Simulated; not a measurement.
**Geometry relaxation of BH$_{4}$ClO**

BH$_{4}$ClO, computed with RKS B3LYP-D4/def2-SVP.

The input holds or restrains some coordinates. It belongs to a series of runs on one base structure; here: pulled along the bonds that form and break, towards end B. Figures and captions count atoms from 1; the log counts them from 0 in places.

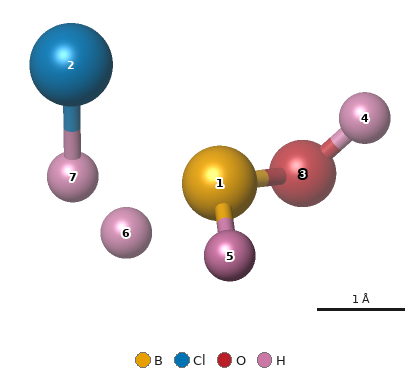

*The input geometry (ball-and-stick view, seen at a tilt; atoms are numbered from 1 in the order of the input).*

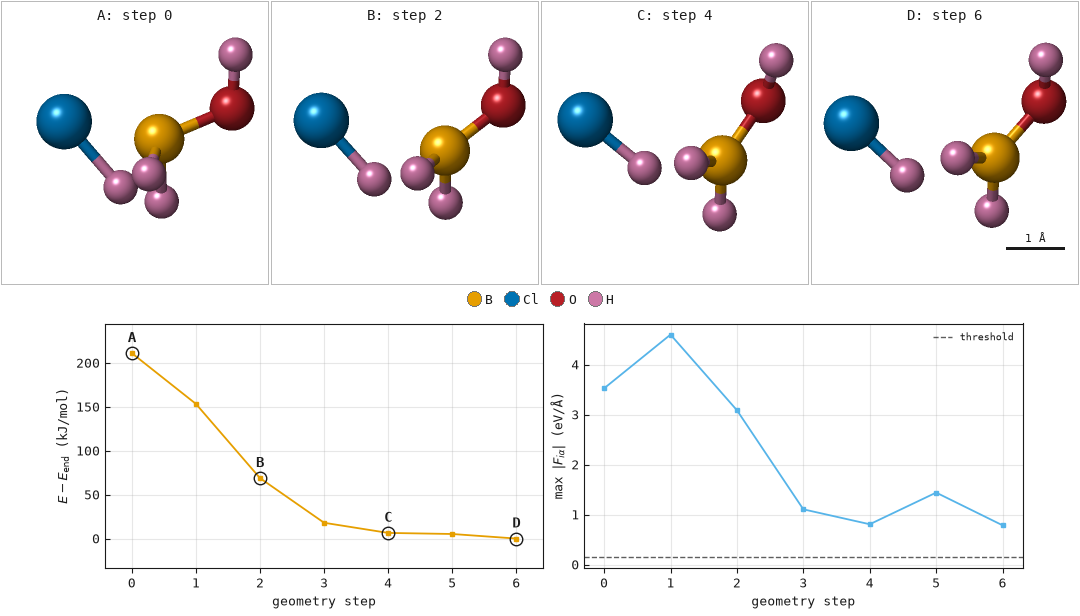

*Frames of the restrained relaxation (ball-and-stick view, seen at a tilt) above the curves, on which the letters mark them (the first geometry is step 0 here and step 1 in the log).*

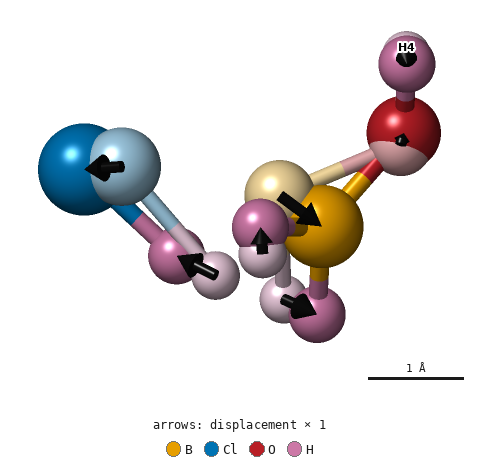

*Start (faint) and end (solid) with the displacements as black arrows, at true length (ball-and-stick view, seen at a tilt). The two geometries are laid on each other by the best rigid fit.*

After 6 geometry steps the energy has fallen by 211.1 kJ/mol. The largest force component goes from 3.5 to 0.79 eV/Å. B1 moves most after the best rigid fit: 0.55 Å. Largest moves by element: B 0.55 Å, H 0.50 Å, Cl 0.47 Å, O 0.13 Å. Among the contacts that change: B1–H6 1.490 → 1.202 Å, Cl2–H7 1.516 → 1.333 Å, B1–O3 1.410 → 1.346 Å, O3–H4 1.010 → 0.967 Å. Among the angles that change: H5–B1–H6 101.3° → 120.7°, O3–B1–H6 96.8° → 116.2°, B1–O3–H4 109.5° → 114.6°. (Atoms are counted from 1 in the order of the input.)

The input that produced these results follows, with the program's output.

## Input
```yaml
crystal:
  periodic: [false, false, false]
  atoms:
    - { symbol: B, position_ang: [0.0, 0.0, 0.0] }
    - { symbol: Cl, position_ang: [0.0, 0.0, 2.21] }
    - { symbol: O, position_ang: [1.2211, 0.0, -0.705] }
    - { symbol: H, position_ang: [1.5209, -0.9519, -0.8599] }
    - { symbol: H, position_ang: [-1.0305, 0.0, -0.595] }
    - { symbol: H, position_ang: [0.0668, 1.4124, 0.4698] }
    - { symbol: H, position_ang: [0.0595, 1.2578, 1.3665] }
basis:
  gaussian: { orbitals: def2-SVP }
hamiltonian:
  xc: b3lyp
  dispersion: d4
relax:
  f_tol: 0.15
  max_steps: 25
  restrain:
    - { distance: [0, 5], at: 1.19, k: 30.0 }
    - { distance: [6, 1], at: 1.37, k: 30.0 }
    - { distance: [0, 1], at: 3.06, k: 30.0 }
    - { distance: [6, 5], at: 1.86, k: 30.0 }
```

Launched with:
```bash
dft run input.yaml --threads 1 --pin off --max-ram 2048MiB --backend cpu --events-out ev --progress --plain --runs-dir out
```

## What the program printed
```
The last accepted step is kept in [file] (removed where the run ends without a failure and the disk answers)
Engine: dft, x86_64-unknown-linux-gnu
Functional definition: B3LYP
  parameter a0 = 0.2
  parameter ax = 0.72
  parameter ac = 0.81
  exchange = (1 - a0 - ax)*slater_x + ax*b88_x + a0*exact_x
  correlation = (1 - ac)*vwn_rpa_c + ac*lyp_c
697 factors; integrals over basis functions are off by at most 3.9e-4 eV
mean field evaluation 1: about -15300.6966 eV, gradient 4.5e1 eV
mean field evaluation 2: about -15289.2238 eV, gradient 8.9e1 eV
mean field evaluation 4: about -15304.3676 eV, gradient 2.0e0 eV
mean field evaluation 8: about -15304.4039 eV, gradient 2.0e-1 eV
mean field evaluation 16: about -15304.4040 eV, gradient 1.3e-5 eV
mean field -15304.40404345 eV, -562.4264748993 hartree, gradient 1.3e-5 eV, S^2 0.000000; 0 other end points of the search recorded, 0 dependent functions left out
the calculation of the forces begins
reference -15304.40424514 eV, -562.4264823113 hartree; 17, 17 occupied and 49, 49 virtual orbitals, 697 factors
relax step   1: F+E_penalty+E_count = -15304.55833171 eV  Δ(F+E_penalty+E_count) = +0.000e0 eV  max|allowed force component| = 3.524e0 eV/Å  E_restraint = 26.04407468 eV  max|allowed force component, restraints' pulls added| = 3.258e1 eV/Å  Δτ_max = 0.0000 Å  (26 SCF iters, accepted)
  distance B 0 - H 5 = 1.4900 Å
  distance H 6 - Cl 1 = 1.5156 Å
  distance B 0 - Cl 1 = 2.2100 Å
  distance H 6 - H 5 = 0.9100 Å
these checks for a lower state are left out or cut short: starts, cluster_reference, orbital_swaps, neighbouring_geometries, increment
698 factors; integrals over basis functions are off by at most 1.3e-3 eV
mean field -15305.01131999 eV, -562.4487919002 hartree, gradient 6.5e-6 eV, S^2 0.000000; 0 other end points of the search recorded, 0 dependent functions left out
the calculation of the forces begins
reference -15305.01152718 eV, -562.4487995143 hartree; 17, 17 occupied and 49, 49 virtual orbitals, 698 factors
relax step   2: F+E_penalty+E_count = -15305.15696238 eV  Δ(F+E_penalty+E_count) = -5.986e-1 eV  max|allowed force component| = 4.598e0 eV/Å  E_restraint = 10.51303211 eV  max|allowed force component, restraints' pulls added| = 1.960e1 eV/Å  Δτ_max = 0.1950 Å  (34 SCF iters, accepted)
  distance B 0 - H 5 = 1.3716 Å
  distance H 6 - Cl 1 = 1.4798 Å
  distance B 0 - Cl 1 = 2.5078 Å
  distance H 6 - H 5 = 1.2676 Å
these checks for a lower state are left out or cut short: starts, cluster_reference, orbital_swaps, neighbouring_geometries, increment
697 factors; integrals over basis functions are off by at most 1.3e-3 eV
mean field evaluation 32: about -15305.8962 eV, gradient 5.2e-6 eV
mean field -15305.89621109 eV, -562.4813110483 hartree, gradient 5.2e-6 eV, S^2 0.000000; 0 other end points of the search recorded, 0 dependent functions left out
the calculation of the forces begins
reference -15305.89642378 eV, -562.4813188647 hartree; 17, 17 occupied and 49, 49 virtual orbitals, 697 factors
relax step   3: F+E_penalty+E_count = -15306.03304524 eV  Δ(F+E_penalty+E_count) = -8.761e-1 eV  max|allowed force component| = 3.087e0 eV/Å  E_restraint = 2.06201290 eV  max|allowed force component, restraints' pulls added| = 8.769e0 eV/Å  Δτ_max = 0.1949 Å  (34 SCF iters, accepted)
  distance B 0 - H 5 = 1.2276 Å
  distance H 6 - Cl 1 = 1.3842 Å
  distance B 0 - Cl 1 = 2.7970 Å
  distance H 6 - H 5 = 1.6017 Å
these checks for a lower state are left out or cut short: starts, cluster_reference, orbital_swaps, neighbouring_geometries, increment
697 factors; integrals over basis functions are off by at most 8.6e-4 eV
mean field -15306.42888206 eV, -562.5008863454 hartree, gradient 8.5e-6 eV, S^2 0.000000; 0 other end points of the search recorded, 0 dependent functions left out
the calculation of the forces begins
reference -15306.42909644 eV, -562.5008942240 hartree; 17, 17 occupied and 49, 49 virtual orbitals, 697 factors
relax step   4: F+E_penalty+E_count = -15306.55996841 eV  Δ(F+E_penalty+E_count) = -5.269e-1 eV  max|allowed force component| = 1.105e0 eV/Å  E_restraint = 0.04980415 eV  max|allowed force component, restraints' pulls added| = 1.156e0 eV/Å  Δτ_max = 0.1945 Å  (27 SCF iters, accepted)
  distance B 0 - H 5 = 1.1911 Å
  distance H 6 - Cl 1 = 1.3265 Å
  distance B 0 - Cl 1 = 3.0359 Å
  distance H 6 - H 5 = 1.8309 Å
these checks for a lower state are left out or cut short: starts, cluster_reference, orbital_swaps, neighbouring_geometries, increment
697 factors; integrals over basis functions are off by at most 8.4e-4 eV
mean field -15306.54671799 eV, -562.5052167361 hartree, gradient 5.2e-6 eV, S^2 0.000000; 0 other end points of the search recorded, 0 dependent functions left out
the calculation of the forces begins
reference -15306.54693215 eV, -562.5052246065 hartree; 17, 17 occupied and 49, 49 virtual orbitals, 697 factors
relax step   5: F+E_penalty+E_count = -15306.67973337 eV  Δ(F+E_penalty+E_count) = -1.198e-1 eV  max|allowed force component| = 8.068e-1 eV/Å  E_restraint = 0.01670734 eV  max|allowed force component, restraints' pulls added| = 6.171e-1 eV/Å  Δτ_max = 0.2000 Å  (33 SCF iters, accepted)
  distance B 0 - H 5 = 1.1945 Å
  distance H 6 - Cl 1 = 1.3381 Å
  distance B 0 - Cl 1 = 3.0527 Å
  distance H 6 - H 5 = 1.8550 Å
these checks for a lower state are left out or cut short: starts, cluster_reference, orbital_swaps, neighbouring_geometries, increment
697 factors; integrals over basis functions are off by at most 8.5e-4 eV
mean field -15306.56221854 eV, -562.5057863709 hartree, gradient 5.2e-6 eV, S^2 0.000000; 0 other end points of the search recorded, 0 dependent functions left out
the calculation of the forces begins
reference -15306.56243225 eV, -562.5057942244 hartree; 17, 17 occupied and 49, 49 virtual orbitals, 697 factors
relax step   6: F+E_penalty+E_count = -15306.69246673 eV  Δ(F+E_penalty+E_count) = -1.273e-2 eV  max|allowed force component| = 1.440e0 eV/Å  E_restraint = 0.01181551 eV  max|allowed force component, restraints' pulls added| = 1.440e0 eV/Å  Δτ_max = 0.1955 Å  (28 SCF iters, accepted)
  distance B 0 - H 5 = 1.2042 Å
  distance H 6 - Cl 1 = 1.3464 Å
  distance B 0 - Cl 1 = 3.0548 Å
  distance H 6 - H 5 = 1.8577 Å
these checks for a lower state are left out or cut short: starts, cluster_reference, orbital_swaps, neighbouring_geometries, increment
697 factors; integrals over basis functions are off by at most 8.2e-4 eV
mean field -15306.61737658 eV, -562.5078133914 hartree, gradient 2.6e-5 eV, S^2 0.000000; 0 other end points of the search recorded, 0 dependent functions left out
the calculation of the forces begins
reference -15306.61758902 eV, -562.5078211986 hartree; 17, 17 occupied and 49, 49 virtual orbitals, 697 factors
relax step   7: F+E_penalty+E_count = -15306.74633712 eV  Δ(F+E_penalty+E_count) = -5.387e-2 eV  max|allowed force component| = 7.857e-1 eV/Å  E_restraint = 0.02303411 eV  max|allowed force component, restraints' pulls added| = 7.422e-2 eV/Å  Δτ_max = 0.1025 Å  (28 SCF iters, accepted)
  distance B 0 - H 5 = 1.2015 Å
  distance H 6 - Cl 1 = 1.3329 Å
  distance B 0 - Cl 1 = 3.0651 Å
  distance H 6 - H 5 = 1.8596 Å
697 factors; integrals over basis functions are off by at most 8.2e-4 eV
mean field evaluation 64: about -15303.1489 eV, gradient 4.3e1 eV
mean field -15306.61737658 eV, -562.5078133914 hartree, gradient 2.6e-5 eV, S^2 0.000000; 1 other end points of the search recorded, 0 dependent functions left out
the calculation of the forces begins
reference -15306.61758902 eV, -562.5078211986 hartree; 17, 17 occupied and 49, 49 virtual orbitals, 697 factors
Total energy: -15306.74654956 eV, -562.5125604109 hartree
Atom 0 at     0.096372     0.384962    -0.375937 Å, force     0.001139    -0.258499    -0.236961 eV/Å
Atom 1 at    -0.091276     0.054206     2.665521 Å, force     0.104544     0.767769    -0.512089 eV/Å
Atom 2 at     1.320874    -0.075867    -0.692562 Å, force    -0.018324    -0.006643    -0.007570 eV/Å
Atom 3 at     1.335087    -0.984305    -1.024420 Å, force    -0.048916     0.059538     0.044679 eV/Å
Atom 4 at    -0.911530    -0.261185    -0.535696 Å, force     0.032601    -0.037959    -0.024442 eV/Å
Atom 5 at     0.042759     1.517846     0.020781 Å, force     0.035689     0.261463     0.080547 eV/Å
Atom 6 at     0.045513     1.082641     1.828712 Å, force    -0.106734    -0.785670     0.655836 eV/Å
Dipole moment:     0.042418    -0.144940    -0.277560 e Å
```

## Trajectory as extended XYZ (Å, eV, eV/Å), 7 frames, from step=1 to step=7
```
7
Properties=species:S:1:pos:R:3:forces:R:3 step=1 energy=-15304.55833
B     0.0000    0.0000    0.0000    2.2233   3.5240  -0.4402
Cl    0.0000    0.0000    2.2100   -0.0795  -2.3743   1.0777
O     1.2211    0.0000   -0.7050   -0.7678  -2.8754   1.3602
H     1.5209   -0.9519   -0.8599   -0.3731   1.6716   0.0605
H    -1.0305    0.0000   -0.5950   -0.6827  -0.7930   0.6280
H     0.0668    1.4124    0.4698   -0.3111   0.7409  -1.6570
H     0.0595    1.2578    1.3665   -0.0092   0.1062  -1.0291
7
Properties=species:S:1:pos:R:3:forces:R:3 step=2 energy=-15305.15696
B     0.0092    0.0879   -0.1238    1.8358   4.5984  -0.4923
Cl    0.0004   -0.0024    2.3824    0.0322   0.7173  -0.4549
O     1.2395   -0.0135   -0.7134   -0.0630  -2.3210   0.9654
H     1.5174   -0.9490   -0.8592   -0.2040   0.7604  -0.3135
H    -1.0474   -0.0084   -0.6028   -1.0926  -1.4176   0.2135
H     0.0619    1.3992    0.2753   -0.4357  -0.7214  -0.0519
H     0.0568    1.2045    1.5279   -0.0727  -1.6161   0.1337
7
Properties=species:S:1:pos:R:3:forces:R:3 step=3 energy=-15306.03305
B     0.0234    0.2100   -0.2751    0.5433   3.0868  -0.4693
Cl    0.0002    0.0233    2.5156    0.0514   1.2432  -0.6899
O     1.2627   -0.0368   -0.7117    0.5256  -1.2392   0.4977
H     1.5118   -0.9545   -0.8665   -0.1108  -0.2416  -0.4990
H    -1.0694   -0.0412   -0.6076   -0.6424  -1.5611  -0.0172
H     0.0530    1.3709    0.1228   -0.3036   0.2196   0.3296
H     0.0561    1.1467    1.7088   -0.0635  -1.5078   0.8482
7
Properties=species:S:1:pos:R:3:forces:R:3 step=4 energy=-15306.55997
B     0.0391    0.3394   -0.4194   -0.0912  -0.0311  -0.0810
Cl   -0.0035    0.0275    2.6002    0.0209   0.6652  -0.3015
O     1.3057   -0.0722   -0.6809   -0.6027   0.0359   0.2555
H     1.4888   -0.9896   -0.8974   -0.2793  -0.3026  -0.2931
H    -1.0955   -0.1417   -0.6118    1.1053  -0.3151  -0.0845
H     0.0428    1.4357    0.0462   -0.1238   0.6987   0.0418
H     0.0605    1.1193    1.8495   -0.0293  -0.7510   0.4629
7
Properties=species:S:1:pos:R:3:forces:R:3 step=5 energy=-15306.67973
B     0.0309    0.3930   -0.3813   -0.2479  -0.4282  -0.2513
Cl   -0.0226    0.0474    2.6514    0.1475   0.8052  -0.5963
O     1.2690   -0.1048   -0.4871    0.5444  -0.2702  -0.6171
H     1.3900   -0.9493   -0.9613   -0.3319   0.3307   0.4890
H    -0.9728   -0.2133   -0.6748    0.0738  -0.0459  -0.1151
H    -0.0428    1.5275   -0.0147    0.0064   0.3974   0.2839
H     0.1862    1.0179    1.7542   -0.1923  -0.7890   0.8068
7
Properties=species:S:1:pos:R:3:forces:R:3 step=6 energy=-15306.69247
B     0.0678    0.3902   -0.3931    0.1766  -0.1939  -0.3032
Cl   -0.0135    0.0185    2.6379    0.0441   1.0517  -0.6580
O     1.3108   -0.0604   -0.6728   -0.1400  -1.3690  -0.1589
H     1.3620   -1.0224   -0.9331   -0.1907   1.4398   0.2607
H    -0.9527   -0.2241   -0.6162    0.1649  -0.0882   0.0548
H     0.0155    1.5175    0.0270   -0.0024   0.2486   0.0104
H     0.0479    1.0989    1.8367   -0.0525  -1.0890   0.7943
7
Properties=species:S:1:pos:R:3:forces:R:3 step=7 energy=-15306.74634
B     0.0964    0.3850   -0.3759    0.0011  -0.2585  -0.2370
Cl   -0.0913    0.0542    2.6655    0.1045   0.7678  -0.5121
O     1.3209   -0.0759   -0.6926   -0.0183  -0.0066  -0.0076
H     1.3351   -0.9843   -1.0244   -0.0489   0.0595   0.0447
H    -0.9115   -0.2612   -0.5357    0.0326  -0.0380  -0.0244
H     0.0428    1.5178    0.0208    0.0357   0.2615   0.0805
H     0.0455    1.0826    1.8287   -0.1067  -0.7857   0.6558
```

## Key numbers

- outcome: converged under the restraints of the input
- total energy: −15306.7465 eV
- mean-field energy: −15306.6176 eV
- largest force (length of the vector) at the end, held atoms and coordinates included: 1.029 eV/Å
- hardware: 1 thread of Intel Xeon @ 2.50GHz (Skylake/Cascade Lake), 32 GiB of memory available, shared host
- wall time: 17 s
- peak memory: 0.15 GiB
